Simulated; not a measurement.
**SbOs: one candidate structure**

Aim: relax SbOs from this start, tungsten carbide type (P-6m2, No. 187), and see where it ends.

Method: DFT PBE, scalar-relativistic, plane waves, PAW.

### Step 1. Starting point

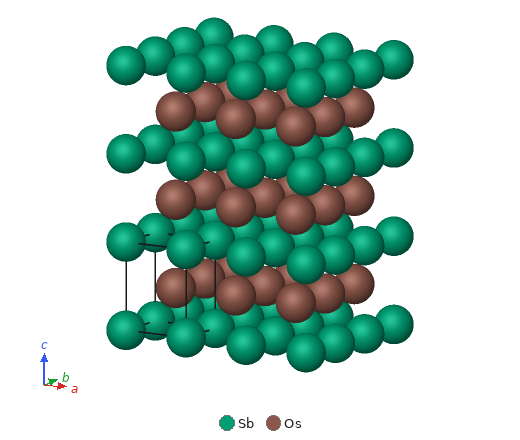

The starting structure, seen slightly off an axis (antimony teal, osmium brown). 3×3×3 cells are drawn. Atoms on the faces are drawn again on the opposite ones.

Coordinates:

```
Sb Os
1.0
     3.53124    0.00000    0.00000
    -1.76562    3.05815    0.00000
     0.00000    0.00000    3.44419
Sb Os
1 1
Direct
  0.00000 0.00000 0.00000
  0.66667 0.33333 0.50000
```

### Step 2. Probe: one point at the start

Input file input.yaml:

```yaml
crystal:
  lattice:
    - [3.5312429254, 0.0, 0.0]
    - [-1.7656214627, 3.0581460803, 0.0]
    - [0.0, 0.0, 3.4441928254]
  atoms:
    - { symbol: Sb, position: [0.0, 0.0, 0.0] }
    - { symbol: Os, position: [0.6666666667, 0.3333333333, 0.5] }
basis:
  ecutwfc: 420
kpoints:
  mp_grid: { grid: [6, 6, 6] }
hamiltonian:
  xc: pbe
scf:
  occupations: { method: gaussian, width: 0.1 }
  lower_state_search: "off"
output:
  forces: true
  stress: true
  eigenvalues: true
```

Launch:

```sh
> dft run input.yaml --threads 1 --pin off --max-ram 2560MiB --backend cpu --events-out ev --progress --plain --runs-dir out
```

Log, cut to the lines that bear on the results:

```text
Warning: RAYON_NUM_THREADS=1 ignored (pool sized by the plan → 1); use --threads N
[...]
Pseudopotentials: kind: paw
Pseudopotential: Sb, paw, valence charge 15, recommended cutoff 420 eV (normal), Sb.paw
Pseudopotential: Os, paw, valence charge 16, recommended cutoff 420 eV (normal), Os.paw
Functional definition: PBE
[...]
Crystal: 2 atoms, lattice volume = 37.194 Å³
Basis set: ecut = 420 eV, 737 PW (Γ), exchange–correlation on 48×48×48 points (8 copies of the dense FFT grid, shifted against one another)
Bands: 20, of which v1, the nominal top of the filled ones, is band 16 counted from 1 (15 counted from 0)
Symmetry: 12 space group operations
Space group: P-6m2 (ITA 187), of the structure as read, at distance tolerance 3.3e-5 Å
k-points: 28 of 216 (time reversal used)
[...]
SCF iter   1: F=—  HF=-17867.286068 eV  |F-HF|=—  |Δ(HF+E_count)|=         —  Δρ=6.97e-3  dr2=8.20e-3  ethr=1.77e-3  ⟨swp⟩=5.4  Hψ=2524  notcnv=0
[...]
SCF iter   6: F=-17867.286911 eV  HF=-17867.286911 eV  |F-HF|=5.82e-11  |Δ(HF+E_count)|=   8.96e-9  Δρ=5.13e-6  dr2=4.66e-9  ethr=3.23e-10  ⟨swp⟩=4.6  Hψ=1888  notcnv=0
[...]
SCF converged after 6 iterations
Free energy (F): -17867.286911 eV
[...]
E sigma→0 (E₀):  -17867.280447 eV
Entropy (-TS):   -0.012929 eV (-6.464 meV/atom)
Fermi energy:    18.522761 eV
[...]
--- Forces (eV/Å), atoms counted from 1 ---
  atom   1  Sb     0.00000000    -0.00000000    -0.00000000
  atom   2  Os     0.00000000     0.00000000     0.00000000
[...]
--- Stress (GPa, compression-positive) ---
       11.286868       0.000000       0.000000
        0.000000      11.286868      -0.000000
        0.000000      -0.000000       8.108927
  P = ⅓ Tr σ = 10.2276 GPa (102.276 kbar)
--- Band table (eV; the first three rows and the last of 28) ---
  k-point 0: bands = ["-67.0677", "-26.6980", "-26.5554", "-26.5554", "-11.1429", "-11.1429", "-11.1319", "-11.1018", "-11.1018", "4.8583", "14.5106", "15.0634", "15.0634", "17.2017", "17.2017", "18.2908", "22.6765", "22.6765", "23.5151", "25.1251"]
[...]
```

It took 1.9 s on 1 thread of Arm Neoverse V2, shared host; peak memory 0.29 GiB.

Read-out: pressure 10.2 GPa, largest force 0.00 eV/Å, gap on this mesh none (metal). With stress or forces this large, a rough relaxation on a coarse mesh goes ahead of the careful one.

### Step 3. A loose first relaxation

input.yaml, as its differences from that of step 2:

```diff
@@ -21 +21,6 @@
   eigenvalues: true
+relax:
+  adjacent_minimum: "off"
+  f_tol: 0.04
+  max_steps: 70
+  cell: { stress_tol: 0.4 }
```

Launch:

```sh
> dft run input.yaml --threads 1 --pin off --max-ram 2560MiB --backend cpu --events-out ev --progress --plain --runs-dir out
```

Log:

```text
Warning: RAYON_NUM_THREADS=1 ignored (pool sized by the plan → 1); use --threads N
Engine: dft, aarch64-unknown-linux-gnu
Pseudopotentials: kind: paw
Pseudopotential: Sb, paw, valence charge 15, recommended cutoff 420 eV (normal), Sb.paw
Pseudopotential: Os, paw, valence charge 16, recommended cutoff 420 eV (normal), Os.paw
Functional definition: PBE
  parameter kappa = 0.804
  parameter beta = 0.06672455060314922
  exchange = pbe_x(kappa = kappa, mu = beta*pi^2/3)
  correlation = pbe_c(beta = beta)
Crystal: 2 atoms, lattice volume = 37.194 Å³
Basis set: ecut = 420 eV, 737 PW (Γ), exchange–correlation on 48×48×48 points (8 copies of the dense FFT grid, shifted against one another)
Bands: 20, of which v1, the nominal top of the filled ones, is band 16 counted from 1 (15 counted from 0)
Symmetry: 12 space group operations
Space group: P-6m2 (ITA 187), of the structure as read, at distance tolerance 3.3e-5 Å
k-points: 28 of 216 (time reversal used)
Non-local potential: Sb, projectors of the file, l = 0: 2, l = 1: 2, l = 2: 2, l = 3: 2
Non-local potential: Os, projectors of the file, l = 0: 3, l = 1: 2, l = 2: 2, l = 3: 1
PAW form: soft (Blöchl's): semilocal exchange-correlation on the pseudo side does not see the compensation charge
PAW one-centre angular grid: Sb, 590 points (default); XC on 64 Gauss nodes
PAW one-centre angular grid: Os, 590 points (default); XC on 64 Gauss nodes
Initial density: superposition of atomic densities (neutral atoms: chi_scale 0, normalization atom), corrected by the library's trained network
Initial wavefunctions: pseudopotential atomic-orbital guess
Functional: x = pbe(κ = 0.804, μ = 0.2195149727645171), c = pbe(β = 0.06672455060314922)
SCF iter   1: F=—  HF=-17867.286067 eV  |F-HF|=—  |Δ(HF+E_count)|=         —  Δρ=6.97e-3  dr2=8.20e-3  ethr=1.77e-3  ⟨swp⟩=5.4  Hψ=2518  notcnv=0
preconditioner: auto → none  [metal: Δε(μ)=0.052 eV  Ē_g=8.542 eV  σ=0.100 eV  W_gap=0.28  n_scr=8 (ndim 8)  ℏωp=22.0 eV  f_vac=0.000  D(μ)=2.70/eV (n_scr^D=26)  sad-step TF]
SCF iter   2: F=—  HF=-17867.286375 eV  |F-HF|=—  |Δ(HF+E_count)|=   3.08e-4  Δρ=3.88e-3  dr2=2.50e-3  ethr=2.65e-5  ⟨swp⟩=1.9  Hψ=862  notcnv=0
SCF iter   3: F=—  HF=-17867.286945 eV  |F-HF|=—  |Δ(HF+E_count)|=   5.70e-4  Δρ=5.78e-4  dr2=1.06e-4  ethr=8.08e-6  ⟨swp⟩=2.3  Hψ=686  notcnv=0
SCF iter   4: F=—  HF=-17867.286928 eV  |F-HF|=—  |Δ(HF+E_count)|=   1.71e-5  Δρ=1.92e-4  dr2=6.89e-6  ethr=3.42e-7  ⟨swp⟩=2.4  Hψ=855  notcnv=0
SCF iter   5: F=—  HF=-17867.286911 eV  |F-HF|=—  |Δ(HF+E_count)|=   1.70e-5  Δρ=2.61e-5  dr2=1.43e-7  ethr=2.22e-8  ⟨swp⟩=2.4  Hψ=836  notcnv=0
SCF iter   6: F=-17867.286911 eV  HF=-17867.286911 eV  |F-HF|=7.28e-11  |Δ(HF+E_count)|=   8.91e-9  Δρ=5.13e-6  dr2=4.64e-9  ethr=3.23e-10  ⟨swp⟩=4.6  Hψ=1888  notcnv=0
SCF 1 converged in 6 iterations: F = -17867.286911 eV  dr2 = 4.64e-9
relax step   1: F+E_penalty+E_count = -17867.28691089 eV  Δ(F+E_penalty+E_count) = +0.000e0 eV  max|allowed force component| = 9.252e-17 eV/Å  Δτ_max = 0.0000 Å  P = +10.228 GPa  Ω = 37.194 Å³  (6 SCF iters, dr2 threshold 1.00e-7 eV, accepted)
Crystal: 2 atoms, lattice volume = 41.461 Å³
Basis set: ecut = 420 eV, 827 PW (Γ), exchange–correlation on 48×48×48 points (8 copies of the dense FFT grid, shifted against one another)
Initial density: handed on by an earlier stage of this run
Initial wavefunctions: those handed on with the density
iter 1 solved again at ethr=2.95e-4 eV; its pass at ethr=3.10e-3 eV (dr2=9.14e-2 eV) is discarded
SCF iter   1: F=—  HF=-17867.371283 eV  |F-HF|=—  |Δ(HF+E_count)|=         —  Δρ=1.48e-2  dr2=9.13e-2  ethr=2.95e-4  ⟨swp⟩=1.0  Hψ=3145  notcnv=0
preconditioner: auto → none  [metal: Δε(μ)=0.015 eV  Ē_g=7.775 eV  σ=0.100 eV  W_gap=0.08  n_scr=8 (ndim 8)  ℏωp=20.8 eV  f_vac=0.000  D(μ)=3.43/eV (n_scr^D=40)]
SCF iter   2: F=—  HF=-17867.357694 eV  |F-HF|=—  |Δ(HF+E_count)|=   1.36e-2  Δρ=5.60e-3  dr2=1.25e-2  ethr=2.94e-4  ⟨swp⟩=1.9  Hψ=711  notcnv=0
SCF iter   3: F=—  HF=-17867.355103 eV  |F-HF|=—  |Δ(HF+E_count)|=   2.59e-3  Δρ=1.99e-3  dr2=2.33e-3  ethr=4.03e-5  ⟨swp⟩=1.4  Hψ=633  notcnv=0
SCF iter   4: F=—  HF=-17867.354900 eV  |F-HF|=—  |Δ(HF+E_count)|=   2.03e-4  Δρ=7.63e-4  dr2=3.30e-4  ethr=7.53e-6  ⟨swp⟩=1.0  Hψ=569  notcnv=0
SCF iter   5: F=—  HF=-17867.354878 eV  |F-HF|=—  |Δ(HF+E_count)|=   2.18e-5  Δρ=1.37e-4  dr2=8.36e-6  ethr=1.06e-6  ⟨swp⟩=1.8  Hψ=612  notcnv=0
SCF iter   6: F=—  HF=-17867.354856 eV  |F-HF|=—  |Δ(HF+E_count)|=   2.21e-5  Δρ=1.17e-5  dr2=5.62e-8  ethr=6.45e-10  ⟨swp⟩=4.3  Hψ=2477  notcnv=0
SCF iter   7: F=-17867.354856 eV  HF=-17867.354856 eV  |F-HF|=4.00e-10  |Δ(HF+E_count)|=   1.14e-8  Δρ=1.30e-6  dr2=7.61e-10  ethr=1.81e-10  ⟨swp⟩=3.0  Hψ=1791  notcnv=0
SCF 2 converged in 7 iterations: F = -17867.354856 eV  dr2 = 7.61e-10
relax step   2: F+E_penalty+E_count = -17867.35485585 eV  Δ(F+E_penalty+E_count) = -6.794e-2 eV  max|allowed force component| = 9.714e-17 eV/Å  Δτ_max = 0.0000 Å  P = -6.960 GPa  Ω = 41.461 Å³  energy of the carried Pulay correction = -1.879e-3 eV  (7 SCF iters, dr2 threshold 2.00e-7 eV, accepted)
Crystal: 2 atoms, lattice volume = 41.063 Å³
iter 1 solved again at ethr=1.54e-4 eV; its pass at ethr=3.10e-3 eV (dr2=4.77e-2 eV) is discarded
SCF iter   1: F=—  HF=-17867.575647 eV  |F-HF|=—  |Δ(HF+E_count)|=         —  Δρ=1.49e-2  dr2=4.61e-2  ethr=1.54e-4  ⟨swp⟩=1.0  Hψ=3254  notcnv=0
preconditioner: auto → none  [metal: Δε(μ)=0.088 eV  Ē_g=7.977 eV  σ=0.100 eV  W_gap=0.46  n_scr=8 (ndim 8)  ℏωp=20.9 eV  f_vac=0.000  D(μ)=2.17/eV (n_scr^D=20)]
SCF iter   2: F=—  HF=-17867.563066 eV  |F-HF|=—  |Δ(HF+E_count)|=   1.26e-2  Δρ=4.21e-3  dr2=2.61e-3  ethr=1.49e-4  ⟨swp⟩=2.3  Hψ=815  notcnv=0
SCF iter   3: F=—  HF=-17867.562903 eV  |F-HF|=—  |Δ(HF+E_count)|=   1.63e-4  Δρ=1.44e-3  dr2=2.59e-4  ethr=8.42e-6  ⟨swp⟩=1.2  Hψ=639  notcnv=0
SCF iter   4: F=—  HF=-17867.562918 eV  |F-HF|=—  |Δ(HF+E_count)|=   1.43e-5  Δρ=1.28e-4  dr2=1.78e-6  ethr=8.36e-7  ⟨swp⟩=1.1  Hψ=590  notcnv=0
SCF iter   5: F=—  HF=-17867.562914 eV  |F-HF|=—  |Δ(HF+E_count)|=   3.81e-6  Δρ=1.54e-5  dr2=3.35e-8  ethr=5.73e-9  ⟨swp⟩=2.0  Hψ=777  notcnv=0
SCF iter   6: F=-17867.562914 eV  HF=-17867.562914 eV  |F-HF|=4.80e-10  |Δ(HF+E_count)|=   1.56e-8  Δρ=2.42e-6  dr2=1.42e-9  ethr=1.08e-10  ⟨swp⟩=2.0  Hψ=1927  notcnv=0
SCF 3 converged in 6 iterations: F = -17867.562914 eV  dr2 = 1.42e-9
relax step   3: F+E_penalty+E_count = -17867.56291381 eV  Δ(F+E_penalty+E_count) = -2.081e-1 eV  max|allowed force component| = 3.701e-17 eV/Å  Δτ_max = 0.0000 Å  P = -5.439 GPa  Ω = 41.063 Å³  energy of the carried Pulay correction = -1.644e-3 eV  (6 SCF iters, dr2 threshold 2.00e-7 eV, accepted)
[... 12 lines left out ...]
relax step   4: F+E_penalty+E_count = -17867.73864321 eV  Δ(F+E_penalty+E_count) = -1.757e-1 eV  max|allowed force component| = 4.396e-17 eV/Å  Δτ_max = 0.0000 Å  P = -0.305 GPa  Ω = 39.674 Å³  energy of the carried Pulay correction = -9.860e-4 eV  (6 SCF iters, dr2 threshold 2.00e-7 eV, accepted)
[... 12 lines left out ...]
relax step   5: F+E_penalty+E_count = -17867.79932938 eV  Δ(F+E_penalty+E_count) = -6.069e-2 eV  max|allowed force component| = 9.483e-17 eV/Å  Δτ_max = 0.0000 Å  P = +0.769 GPa  Ω = 39.762 Å³  energy of the carried Pulay correction = -9.532e-4 eV  (6 SCF iters, dr2 threshold 2.00e-7 eV, accepted)
[... 11 lines left out ...]
relax step   6: F+E_penalty+E_count = -17867.80878771 eV  Δ(F+E_penalty+E_count) = -9.458e-3 eV  max|allowed force component| = 8.558e-17 eV/Å  Δτ_max = 0.0000 Å  P = -0.544 GPa  Ω = 39.912 Å³  energy of the carried Pulay correction = -1.041e-3 eV  (6 SCF iters, dr2 threshold 2.00e-7 eV, accepted)
[... 13 lines left out ...]
relax step   7: F+E_penalty+E_count = -17867.80954066 eV  Δ(F+E_penalty+E_count) = -7.529e-4 eV  max|allowed force component| = 6.939e-18 eV/Å  Δτ_max = 0.0000 Å  P = -0.007 GPa  Ω = 39.812 Å³  energy of the carried Pulay correction = -9.933e-4 eV  (6 SCF iters, dr2 threshold 2.00e-7 eV, accepted)
Basis set: ecut = 420 eV, 743 PW (Γ), exchange–correlation on 54×54×48 points (8 copies of the dense FFT grid, shifted against one another)
Initial wavefunctions: pseudopotential atomic-orbital guess (no wavefunctions were taken with the density)
iter 1 solved again at ethr=1.22e-7 eV; its pass at ethr=3.10e-3 eV (dr2=3.77e-5 eV) is discarded
SCF iter   1: F=—  HF=-17867.813561 eV  |F-HF|=—  |Δ(HF+E_count)|=         —  Δρ=8.09e-4  dr2=1.52e-5  ethr=1.22e-7  ⟨swp⟩=3.1  Hψ=3853  notcnv=0
preconditioner: auto → none  [insulator: Δε(μ)=0.135 eV  Ē_g=8.418 eV  σ=0.100 eV  W_gap=0.64  n_scr=8 (ndim 8)  ℏωp=21.2 eV  f_vac=0.000  D(μ)=1.35/eV (n_scr^D=8)  ε∞_Penn≈7.4]
SCF iter   2: F=—  HF=-17867.814134 eV  |F-HF|=—  |Δ(HF+E_count)|=   5.74e-4  Δρ=4.00e-4  dr2=2.89e-6  ethr=4.89e-8  ⟨swp⟩=2.7  Hψ=902  notcnv=0
SCF iter   3: F=—  HF=-17867.814326 eV  |F-HF|=—  |Δ(HF+E_count)|=   1.91e-4  Δρ=5.81e-5  dr2=7.54e-8  ethr=9.31e-9  ⟨swp⟩=2.0  Hψ=710  notcnv=0
SCF iter   4: F=—  HF=-17867.814330 eV  |F-HF|=—  |Δ(HF+E_count)|=   3.98e-6  Δρ=3.00e-6  dr2=1.83e-9  ethr=2.43e-10  ⟨swp⟩=2.2  Hψ=893  notcnv=0
iter 5 did not close the SCF: its close was put off for the readings that it lacked (scf_convergence_deferred on its scf_iter line)
SCF iter   5: F=-17867.814330 eV  HF=-17867.814330 eV  |F-HF|=2.47e-10  |Δ(HF+E_count)|=   2.21e-9  Δρ=9.54e-7  dr2=1.27e-10  ethr=5.92e-12  ⟨swp⟩=2.1  Hψ=872  notcnv=0
SCF iter   6: F=-17867.814330 eV  HF=-17867.814330 eV  |F-HF|=3.64e-12  |Δ(HF+E_count)|=  2.76e-10  Δρ=7.73e-8  dr2=8.06e-13  ethr=1.00e-12  ⟨swp⟩=2.6  Hψ=1846  notcnv=0
SCF 8 converged in 6 iterations: F = -17867.814330 eV  dr2 = 8.06e-13
relax step   8: F+E_penalty+E_count = -17867.81432972 eV  Δ(F+E_penalty+E_count) = -4.789e-3 eV  max|allowed force component| = 4.626e-18 eV/Å  Δτ_max = 0.0000 Å  P = +0.253 GPa  Ω = 39.812 Å³  stress off target by 3.88e-1 GPa  SCF on the basis re-selected at this cell (its energy is not comparable with the rows above)  (6 SCF iters)
basis re-selected at this cell: Δ(F+E_penalty+E_count) = -4.789e-3 eV, ΔP = +0.261 GPa vs the last step (what re-selecting the basis moved, of the pressure what is left beyond the Pulay correction that the steps carried, after the strain that the cell walked since its last selection, with what the two solves' SCF thresholds leave and, on support functions, any second-order correction that the steps lacked; it is no measure of the basis error at this ecutwfc). The dense FFT grid was sized anew with the basis: this SCF ran on 27×27×24 points, the steps before it on 24×24×24, so part of this shift can come from that change (see relax.cell in the input reference). This SCF's stress stands 3.88e-1 GPa from its target on what of the cell is left free (relax.cell.stress_tol is 4.00e-1 GPa) and its largest allowed force component is 4.63e-18 eV/Å (relax.f_tol is 4.00e-2 eV/Å): within both
SCF converged after 6 iterations
Free energy (F): -17867.814330 eV
Harris-Foulkes:  -17867.814330 eV  (|F-HF|=3.64e-12)
Internal energy: -17867.807574 eV  (E = F + TS)
E sigma→0 (E₀):  -17867.810952 eV
Entropy (-TS):   -0.006756 eV (-3.378 meV/atom)
Fermi energy:    16.957604 eV
--- Per-component energies (eV) ---
  E_band       = -268.639399
  E_kinetic    = 775.906345
  E_local      = -2561.895896  (includes V_loc(G=0)·N_el)
  E_nonlocal   = 363.930902
  E_hartree    = 1123.230590
  E_xc         = -405.625066
  E_vxc        = -381.085624  (∫ρ·V_xc dr)
  E_paw        = -13591.894965  (= ΣΔE_a)
  E_vpaw       = -711.956239  (= ΣTr[D̂ρ^β])
  E_aug_tail   = -0.000078  (compensation charges beyond the density's cutoff)
  E_ewald      = -3571.459406
  E_smearing   = -0.006756  (= −TS)
  E_closure    = 0.000000  (closes the sum)
  Σ components = -17867.814330   (vs F -17867.814330, Δ=0.00e0)
--- Forces (eV/Å), atoms counted from 1 ---
  atom   1  Sb    -0.00000000     0.00000000    -0.00000000
  atom   2  Os    -0.00000000     0.00000000    -0.00000000
  max |Σ_I F_I| component: 3.70e-17 eV/Å
--- Stress (GPa, compression-positive) ---
        0.388327      -0.000000      -0.000000
       -0.000000       0.388327      -0.000000
       -0.000000      -0.000000      -0.016322
  P = ⅓ Tr σ = 0.2534 GPa (2.534 kbar)
--- Band table (eV; the first three rows and the last of 28) ---
  k-point 0: bands = ["-68.6535", "-28.2826", "-28.0752", "-28.0752", "-12.7705", "-12.6110", "-12.6110", "-12.6033", "-12.6033", "3.6957", "12.7816", "12.7816", "12.8348", "16.2268", "16.2268", "19.9302", "19.9302", "20.1495", "20.3145", "24.3391"]
  k-point 1: bands = ["-68.6517", "-28.3309", "-28.0706", "-28.0706", "-12.7174", "-12.6279", "-12.6279", "-12.6040", "-12.6040", "4.2207", "13.0689", "13.0689", "13.0780", "15.3896", "15.3896", "17.6709", "20.7133", "20.8009", "20.8009", "24.2403"]
  k-point 2: bands = ["-68.6481", "-28.4262", "-28.0613", "-28.0613", "-12.6593", "-12.6593", "-12.6104", "-12.6075", "-12.6075", "5.7256", "11.5224", "13.4583", "13.4583", "14.7065", "14.7065", "17.2990", "20.6866", "20.6866", "21.5709", "25.3927"]
  k-point 27: bands = ["-68.6461", "-28.4705", "-28.0671", "-28.0654", "-12.6852", "-12.6690", "-12.5952", "-12.5885", "-12.5485", "7.7878", "11.0136", "11.2093", "14.2477", "15.2687", "15.8869", "17.6675", "18.0625", "19.5304", "19.6918", "21.2743"]
--- Relaxed structure (7 steps of the walk, 7 accepted, 1 SCFs on fresh bases) ---
  F+E_penalty+E_count = -17867.81432972 eV   max|allowed force component| = 4.626e-18 eV/Å   (the final SCF, on the basis selected at the relaxed cell)
  cell:  # Å, volume = 39.8119 Å³
    - [3.8937687690787843, 1.0866150489682841e-33, 4.074806433631065e-34]
    - [-1.9468843845393922, 3.372102670484691, -9.613593014138364e-19]
    - [3.974356729390422e-34, -1.0827170192667106e-18, 3.032090265574146]
  atoms:
    - { symbol: Sb, position: [-2.775557561562891e-17, 1.8893112629093647e-34, -8.795463732514078e-35] }
    - { symbol: Os, position: [0.6666666666666665, 0.3333333333333333, 0.5] }
```

It took 19 s on 1 thread of Arm Neoverse V2, shared host; peak memory 0.32 GiB.

Step by step:

```csv
step,E - E(step 1) (eV/cell),largest force component (eV/Å),pressure (GPa),volume (Å³)
1,0.0000,0.0000,10.23,37.19
2,-0.0679,0.0000,-6.96,41.46
3,-0.2760,0.0000,-5.44,41.06
4,-0.4517,0.0000,-0.31,39.67
5,-0.5124,0.0000,0.77,39.76
6,-0.5219,0.0000,-0.54,39.91
7,-0.5226,0.0000,-0.01,39.81
8,-0.5274,0.0000,0.25,39.81
```

Step 1 is the start. Step 8 repeats the geometry before it on a plane-wave basis chosen anew for that cell, so its energy need not be comparable with the rows above.

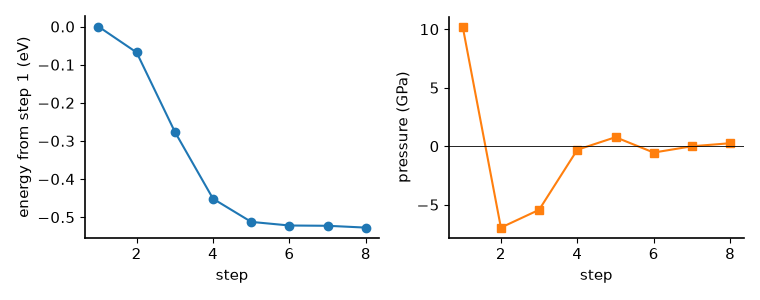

Energy and pressure along the relaxation.

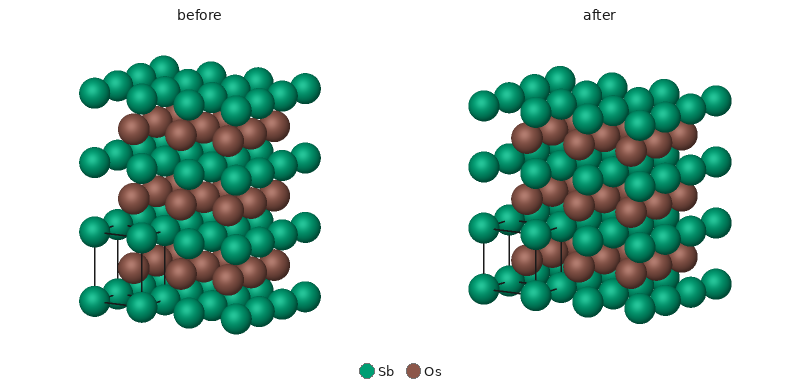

Before and after, at one scale.

|  | before | after | change |
| --- | --- | --- | --- |
| a (Å) | 3.531 | 3.894 | +10.3 % |
| b (Å) | 3.531 | 3.894 | +10.3 % |
| c (Å) | 3.444 | 3.032 | -12.0 % |
| volume (Å³/atom) | 18.60 | 19.91 | +7.0 % |
| shortest distance (Å) | 2.669 | 2.711 | +1.6 % |
| space group (0.01 Å) | P-6m2 | P-6m2 | same |

The run keeps the 12 symmetry operations of the start, so it could not have lowered the symmetry.

[end of part 1 of 2]
